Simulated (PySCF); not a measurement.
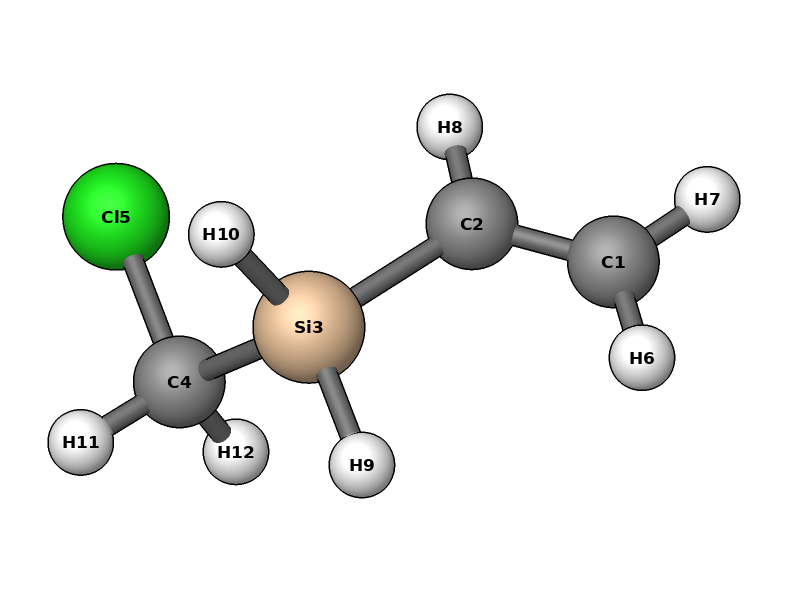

The computed structure is the end point of a PBE0-D3(BJ)/def2-SVP optimisation. No frequency run is at hand to confirm it as a minimum. Properties computed with GIAO B3LYP/pcSseg-2 NMR shielding, non-relativistic, gas phase (PySCF 2.14.0). Principal shieldings σ11 ≤ σ22 ≤ σ33, span Ω = σ33 − σ11, skew κ = 3(σiso − σ22)/Ω.

Give the shielding tensors of the C atoms.

```csv
atom,σ11,σ22,σ33,σiso,Ω,κ
C1,−99.0,39.2,154.5,31.6,253.6,−0.09
C2,−91.7,21.9,175.8,35.3,267.5,0.15
C4,125.2,130.1,180.6,145.3,55.3,0.82
```

Shieldings and span in ppm.

Time and hardware: the B3LYP/pcSseg-2 NMR shielding run behind this (12 atoms in its input) took 28 s of wall time on one thread of Arm Neoverse V2, with a peak memory of 1.2 GiB. The host was shared with other jobs, which can slow a run.
